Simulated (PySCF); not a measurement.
C$_{5}$H$_{13}$NOSi

```json
{"atom": "N", "x (Å)": "2.6478", "y (Å)": "0.6530", "z (Å)": "1.1200"}
{"atom": "Si", "x (Å)": "1.7124", "y (Å)": "1.0088", "z (Å)": "-0.2908"}
{"atom": "O", "x (Å)": "2.3897", "y (Å)": "0.2413", "z (Å)": "-1.5558"}
{"atom": "C", "x (Å)": "-0.0500", "y (Å)": "0.4206", "z (Å)": "0.1127"}
{"atom": "C", "x (Å)": "-0.2028", "y (Å)": "-1.0873", "z (Å)": "0.3208"}
{"atom": "C", "x (Å)": "-1.7131", "y (Å)": "-1.3373", "z (Å)": "0.2200"}
{"atom": "C", "x (Å)": "-2.2688", "y (Å)": "-0.1886", "z (Å)": "-0.6439"}
{"atom": "C", "x (Å)": "-1.0578", "y (Å)": "0.6802", "z (Å)": "-1.0060"}
{"atom": "H", "x (Å)": "3.6422", "y (Å)": "0.8102", "z (Å)": "1.0713"}
{"atom": "H", "x (Å)": "2.3049", "y (Å)": "0.9590", "z (Å)": "2.0153"}
{"atom": "H", "x (Å)": "1.7262", "y (Å)": "2.3797", "z (Å)": "-0.7997"}
{"atom": "H", "x (Å)": "2.5646", "y (Å)": "-0.6951", "z (Å)": "-1.5114"}
{"atom": "H", "x (Å)": "-0.4151", "y (Å)": "0.9226", "z (Å)": "1.0144"}
{"atom": "H", "x (Å)": "0.2109", "y (Å)": "-1.4224", "z (Å)": "1.2708"}
{"atom": "H", "x (Å)": "0.3106", "y (Å)": "-1.6231", "z (Å)": "-0.4805"}
{"atom": "H", "x (Å)": "-1.9255", "y (Å)": "-2.3122", "z (Å)": "-0.2189"}
{"atom": "H", "x (Å)": "-2.1651", "y (Å)": "-1.3177", "z (Å)": "1.2126"}
{"atom": "H", "x (Å)": "-2.7739", "y (Å)": "-0.5600", "z (Å)": "-1.5355"}
{"atom": "H", "x (Å)": "-2.9932", "y (Å)": "0.3953", "z (Å)": "-0.0747"}
{"atom": "H", "x (Å)": "-1.3174", "y (Å)": "1.7340", "z (Å)": "-1.0958"}
{"atom": "H", "x (Å)": "-0.6355", "y (Å)": "0.3560", "z (Å)": "-1.9588"}
```

Geometry: GFN2-xTB.

Level of theory: PBE0/pcSseg-1, SCF density, gas phase, non-relativistic (PySCF 2.14.0).

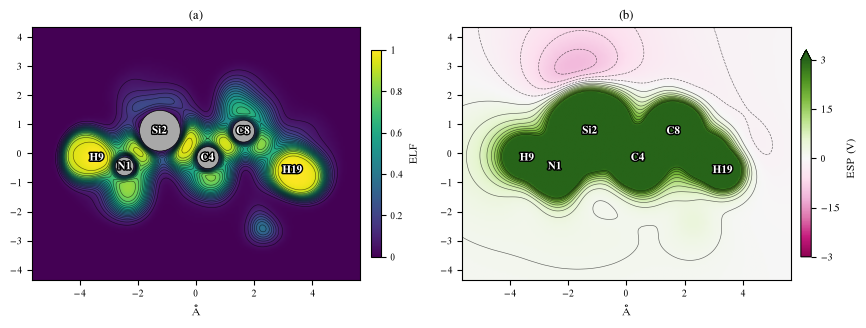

Figure 1. (a) ELF; (b) molecular electrostatic potential on the plane of atoms Si2, N1 and H9. Grey discs cover the atomic cores in the ELF map.

**What does the map show?**

- The plane passes through N, Si, C and H nuclei.
- C–C (1.53 Å): the ELF peaks at about 0.95 between the atoms, as expected for localised, covalent bonding.
- Si–N (1.73 Å): the ELF peaks at about 0.90 between the atoms (a polar covalent bond).
- C–Si (1.90 Å): the ELF peaks at about 0.95 between the atoms; localised, covalent bonding.
- N–H (1.01 Å): the ELF climbs to about 1 towards the hydrogen, as it does in any bond to H; a covalent bond by its length.
- In this plane, outside the dense part of the molecule, the potential is most negative (−1.1 V) near O3, which lies off the plane.

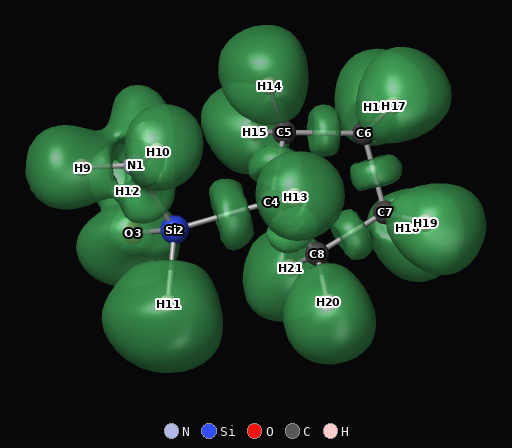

Figure 2. Isosurface of the ELF at 0.75 (green), seen at a tilt. Only the valence region is drawn (cores and ρ < 0.01 e/Å³ removed).

**Describe the localisation domains.**

At this value the surface marks out five regions between bonded C–C atoms (shared pairs), one region between bonded C–Si atoms (shared pairs), ten regions around hydrogen nuclei, one joined region spread over several atoms (H, N), in which their bonds and any lone pairs are merged and one joined region spread over several atoms (H, O), in which their bonds and any lone pairs are merged. Along the contacts the grid gives the following. Si–O (1.63 Å): the ELF peaks at about 0.85 between the atoms, as expected for a polar covalent bond.

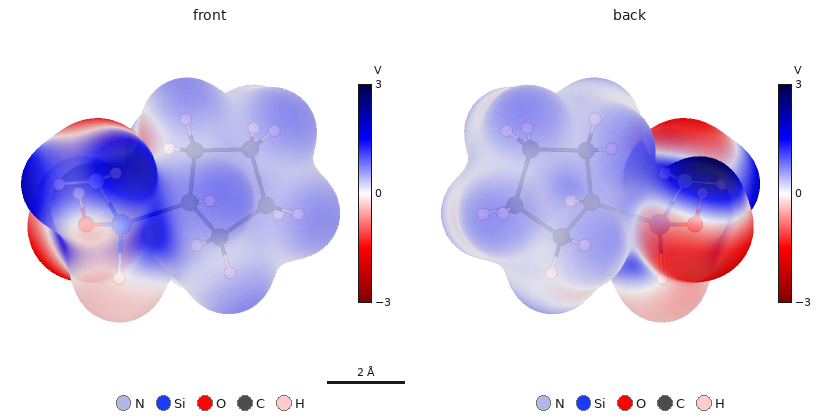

Figure 3. The electrostatic potential painted on the density surface at 0.004 e/bohr³, seen from the front and from behind; the colour scale runs from red (negative) to blue (positive).

**Which sites attract a positive test charge, and which a negative one?**

A positive charge is drawn to the negative regions and a negative charge to the positive ones. The most negative region (about −1.9 V) lies over O3, the most positive (about +2.9 V) over H12. O3 is a likely acceptor of a hydrogen bond.

**What dipole moment does the calculation give?**

Its dipole moment is 1.74 D.

The PBE0/pcSseg-1 NMR shielding run behind this (21 atoms in its input) took 81 s of wall time on one thread of Arm Neoverse N1, with a peak memory of 1 GiB. The host was shared with other jobs.
